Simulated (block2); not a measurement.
**AlNH2F2 (SMILES [NH2][Al]([F])[F]), step by step**

Wanted: a single-point energy (singlet AlNH2F2, DMRG-CASCI(9 orbitals)/6-31G), then a single-point energy (triplet AlNH2F2, DMRG-CASCI(9 orbitals)/6-31G), then a single-point energy (doublet [AlNH2F2]−, DMRG-CASCI(9 orbitals)/6-31G) of AlF2H2N. 

The calculation is run with block2 0.5.4.

### Step 1. The structure to begin with

AlNH2F2 has 6 atoms, charge 0, and is taken as a singlet. SMILES: `[NH2][Al]([F])[F]`. Geometry: a GFN2-xTB relaxation, a rough one for these elements and not checked as a minimum. This is one conformer, not always the lowest.

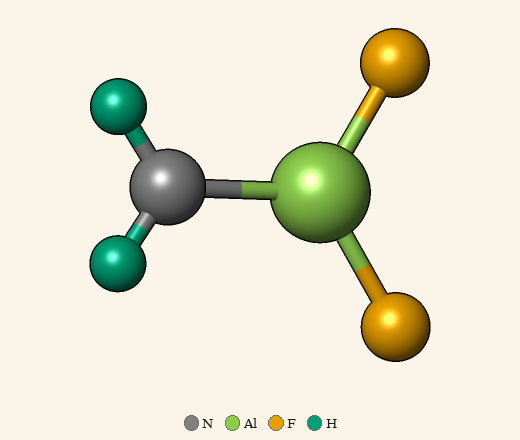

The structure, seen from a chosen angle (nitrogen grey, aluminium green, fluorine amber, hydrogen teal).

### Step 2. A single-point energy at DMRG-CASCI(9 orbitals)/6-31G (start occupation bias 0.2) (run 1)

Contents of integrals.py:

```python
from pyscf import ao2mo, gto, mcscf, mp, scf
from pyscf.tools import fcidump

mol = gto.M(atom="""
N
Al 1 1.761312
F 2 1.643567 1 122.08949
F 2 1.643539 3 116.0557 1 -179.96996
H 1 1.006945 2 124.75856 4 179.33239
H 1 1.007434 5 110.87286 2 179.33091
""", basis="6-31g", charge=0, verbose=3)
print("nao = %d" % (mol.nao))
mf = scf.RHF(mol)
mf.conv_tol = 1e-10
mf.max_cycle = 200
mf.kernel()
if not mf.converged:
    mf = mf.newton().run(mf.mo_coeff, mf.mo_occ)
print("E(HF) = %.10f" % (mf.e_tot))
# natural orbitals of MP2 give a compact matrix product state
occ_no, mo = mcscf.addons.make_natural_orbitals(mp.MP2(mf, frozen=8).run())
mf.mo_coeff = mo
# write the integrals of the correlated orbitals
cas = mcscf.CASCI(mf, 9, 10)
h1, ecore = cas.get_h1eff()
fcidump.from_integrals("FCIDUMP", h1, cas.get_h2eff(), 9, 10, nuc=ecore, ms=0)
# exact diagonalisation in the same space
ci = mcscf.CASCI(mf, 9, (5, 5))
ci.fix_spin_(ss=0)
ci.fcisolver.conv_tol = 1e-10
ci.fcisolver.max_cycle = 200
ci.kernel()
print(f"E(FCI) = {ci.e_tot:.10f}")
```

Contents of block.conf:

```
sym c1
orbitals FCIDUMP
nelec 10
spin 0
irrep 1
occ 2 2 2 2 2 0 0 0 0
cbias 0.2
schedule
0 25 1E-07 1E-04
3 50 1E-07 1E-04
6 100 1E-07 1E-05
10 100 1E-08 0.0
end
maxiter 16
sweep_tol 1E-07
fiedler
mem 1g
num_thrds 1
prefix ./tmp
outputlevel 1
onepdm
```

Started as:

```sh
$ python integrals.py && block2main block.conf
```

Standard output:

```text
$ python integrals.py
nao = 44
converged SCF energy = -496.498073950629
E(HF) = -496.4980739506
E(RMP2) = -496.888738448046  E_corr = -0.390664497417347
E(SCS-RMP2) = -496.878440670909  E_corr = -0.380366720279958
CASCI E = -496.529195967762  E(CI) = -20.7938674378110  S^2 = 0.0000000
E(FCI) = -496.5291959678

$ block2main block.conf

[... 33 lines left out ...]
integral sym error =            0
[... 48 lines left out ...]
Final canonical form =  LLLLLLLLC 7
DMRG Energy = -496.529195966598081
[... 14 lines left out ...]
Expectation | Direction = backward | BRA bond dimension =  100 | KET bond dimension =  100
Time elapsed =      0.059
NPDM Sorting | Nsites =     9 | Nmaxops =  2 | DotSite = 2 | SymbolFree = T | Compressed = T | LowMem = F | Mem = 648 B
Ttotal =      0.000

DMRG OCC =   1.997 1.994 1.997 1.993 1.993 0.010 0.010 0.003 0.004
```

It took 5.2 s on 1 thread of Arm Neoverse N1, shared host; peak memory 0.17 GiB.

### Step 3. The triplet: a single-point energy at DMRG-CASCI(9 orbitals)/6-31G (start occupation bias 0.2) (run 3)

Contents of integrals.py:

```python
from pyscf import ao2mo, gto, mcscf, mp, scf
from pyscf.tools import fcidump

geom = "mol.xyz"
mol = gto.M(
    atom=geom,
    basis="6-31g",
    charge=0,
    spin=2,
    verbose=3,
)
print("basis functions                = %d" % (mol.nao))
mf = scf.ROHF(mol)
mf.conv_tol = 1e-10
mf.max_cycle = 200
mf.kernel()
if not mf.converged:
    mf = mf.newton().run(mf.mo_coeff, mf.mo_occ)
print(f"E(SCF)                         = {mf.e_tot:.10f}")
# natural orbitals of MP2 give a compact matrix product state
occ_no, mo = mcscf.addons.make_natural_orbitals(mp.MP2(mf.to_uhf(), frozen=8).run())
mf.mo_coeff = mo
# FCIDUMP for the DMRG program
cas = mcscf.CASCI(mf, 9, 10)
h1, ecore = cas.get_h1eff()
fcidump.from_integrals("FCIDUMP", h1, cas.get_h2eff(), 9, 10, nuc=ecore, ms=2)
# exact diagonalisation in the same space
ci = mcscf.CASCI(mf, 9, (6, 4))
ci.fix_spin_(ss=2)
ci.fcisolver.conv_tol = 1e-10
ci.fcisolver.max_cycle = 200
ci.kernel()
print("exact diagonalisation          = %.10f" % (ci.e_tot))
```

Contents of block.conf:

```
sym c1
orbitals FCIDUMP
nelec 10
spin 2
irrep 1
occ 2 2 2 2 1 1 0 0 0
cbias 0.2
schedule
0 25 1E-08 1E-04
4 50 1E-08 1E-04
8 100 1E-08 1E-05
12 100 1E-09 0.0
end
maxiter 18
sweep_tol 1E-07
gaopt default
mem 2g
num_thrds 1
prefix ./tmp
outputlevel 1
onepdm
```

Started as:

```sh
$ python integrals.py && block2main block.conf
```

Standard output:

```text
$ python integrals.py
basis functions                = 44
converged SCF energy = -496.303436997663
E(SCF)                         = -496.3034369977
E(UMP2) = -496.672631587197  E_corr = -0.369194589534394
E(SCS-UMP2) = -496.660960004929  E_corr = -0.357523007266032
CASCI E = -496.330106840754  E(CI) = -20.4646643756300  S^2 = 2.0000000
exact diagonalisation          = -496.3301068408

$ block2main block.conf

[... 33 lines left out ...]
integral sym error =            0
[... 54 lines left out ...]
Final canonical form =  LLLLLLLLC 7
DMRG Energy = -496.330106838181507
[... 14 lines left out ...]
Expectation | Direction = backward | BRA bond dimension =  100 | KET bond dimension =  100
Time elapsed =      0.075
NPDM Sorting | Nsites =     9 | Nmaxops =  2 | DotSite = 2 | SymbolFree = T | Compressed = T | LowMem = F | Mem = 648 B
Ttotal =      0.000

DMRG OCC =   1.999 1.993 1.997 1.992 1.000 1.000 0.008 0.007 0.004
```

Wall time 8.3 s (1 thread of Arm Neoverse N1, shared host); peak memory 0.17 GiB.

### Step 4. The doublet anion: a single-point energy at DMRG-CASCI(9 orbitals)/6-31G (start occupation bias 0.1) (run 4)

Contents of integrals.py:

```python
from pyscf import ao2mo, gto, mcscf, mp, scf
from pyscf.tools import fcidump

geom = """
N
Al 1 1.761312
F 2 1.643567 1 122.08949
F 2 1.643539 3 116.0557 1 -179.96996
H 1 1.006945 2 124.75856 4 179.33239
H 1 1.007434 5 110.87286 2 179.33091
"""
mol = gto.M(
    atom=geom,
    basis="6-31g",
    charge=-1,
    spin=1,
    verbose=3,
    max_memory=2000,
)
print("basis functions: %d" % (mol.nao))
mf = scf.ROHF(mol)
mf.conv_tol = 1e-10
mf.max_cycle = 200
mf.kernel()
if not mf.converged:
    mf = mf.newton().run(mf.mo_coeff, mf.mo_occ)
print(f"SCF energy: {mf.e_tot:.10f}")
# rotate to MP2 natural orbitals
occ_no, mo = mcscf.addons.make_natural_orbitals(mp.MP2(mf.to_uhf(), frozen=8).run())
mf.mo_coeff = mo
# FCIDUMP for the DMRG program
cas = mcscf.CASCI(mf, 9, 11)
h1, ecore = cas.get_h1eff()
fcidump.from_integrals("FCIDUMP", h1, cas.get_h2eff(), 9, 11, nuc=ecore, ms=1)
# FCI check
ci = mcscf.CASCI(mf, 9, (6, 5))
ci.fix_spin_(ss=0.75)
ci.fcisolver.conv_tol = 1e-10
ci.fcisolver.max_cycle = 200
ci.kernel()
print("E(FCI): %.10f" % (ci.e_tot))
```

Contents of block.conf:

```
sym c1
orbitals FCIDUMP
nelec 11
spin 1
irrep 1
occ 2 2 2 2 2 1 0 0 0
cbias 0.1
schedule
0 50 1E-09 1E-04
4 75 1E-09 1E-04
8 100 1E-09 1E-05
11 100 1E-10 0.0
end
maxiter 17
sweep_tol 1E-07
gaopt default
mem 1g
num_thrds 1
prefix ./tmp
outputlevel 2
onepdm
```

Started as:

```sh
$ python integrals.py && block2main block.conf
```

Standard output:

```text
$ python integrals.py
basis functions: 44
converged SCF energy = -496.422360154911
SCF energy: -496.4223601549
E(UMP2) = -496.820075311919  E_corr = -0.397715157007929
E(SCS-UMP2) = -496.807340157872  E_corr = -0.384980002961089
CASCI E = -496.444799095007  E(CI) = -20.7361889045051  S^2 = 0.7500000
E(FCI): -496.4447990950

$ block2main block.conf

[... 66 lines left out ...]
 --> Site =    5-   6 .. Mmps =   50 Ndav =   2 E =   -496.4447862424 Error = 1.94e-07 FLOPS = 6.82e+08 Tdav = 0.01 T = 0.03
[... 51 lines left out ...]
 <-- Site =    1-   2 .. Mmps =   50 Ndav =   1 E =   -496.4447958835 Error = 1.94e-10 FLOPS = 4.42e+08 Tdav = 0.00 T = 0.02
[... 51 lines left out ...]
 --> Site =    7-   8 .. Mmps =   18 Ndav =   1 E =   -496.4447987054 Error = 2.84e-15 FLOPS = 4.49e+08 Tdav = 0.00 T = 0.01
[... 60 lines left out ...]
 --> Site =    0-   1 .. Mmps =    3 Ndav =   1 E =   -496.4447990163 Error = 0.00e+00 FLOPS = 5.00e+08 Tdav = 0.00 T = 0.00
[... 62 lines left out ...]
 --> Site =    2-   3 .. Nterms =           13 Error =  0.000000000000/ 0.000000000000 FLOPS = 5.67e+08 Tmult = 0.00 T = 0.01
 --> Site =    3-   4 .. Nterms =           11 Error =  0.000000000000/ 0.000000000000 FLOPS = 1.21e+09 Tmult = 0.00 T = 0.01
 --> Site =    4-   5 .. Nterms =            9 Error =  0.000000003263/ 0.000000000000 FLOPS = 1.49e+09 Tmult = 0.00 T = 0.01
 --> Site =    5-   6 .. Nterms =            7 Error =  0.000000000000/ 0.000000000000 FLOPS = 7.00e+08 Tmult = 0.00 T = 0.01
 --> Site =    6-   7 .. Nterms =            5 Error =  0.000000000000/ 0.000000000000 FLOPS = 2.65e+08 Tmult = 0.00 T = 0.01
 --> Site =    7-   8 .. Nterms =            4 Error =  0.000000000000/ 0.000000000000 FLOPS = 1.26e+08 Tmult = 0.00 T = 0.01
[... 7 lines left out ...]
NPDM Sorting | Nsites =     9 | Nmaxops =  2 | DotSite = 2 | SymbolFree = T | Compressed = T | LowMem = F | Mem = 648 B
 Site =     0 ..  T = 0.000
 Site =     1 ..  T = 0.000
 Site =     2 ..  T = 0.000
 Site =     3 ..  T = 0.000
 Site =     4 ..  T = 0.000
 Site =     5 ..  T = 0.000
 Site =     6 ..  T = 0.000
 Site =     7 ..  T = 0.000
Ttotal =      0.001

DMRG OCC =   1.997 1.995 2.000 1.995 1.993 1.001 0.010 0.006 0.004
```

Run time: 8.6 s. Hardware: 1 thread of Arm Neoverse N1, shared host; peak memory 0.17 GiB.

### Step 5. Summary of results

| quantity | value |
| --- | --- |
| run 1, DMRG-CASCI(9 orbitals)/6-31G: total energy | -496.52920 Eh |
| triplet: total energy | -496.33011 Eh |
| doublet anion: total energy | -496.44480 Eh |
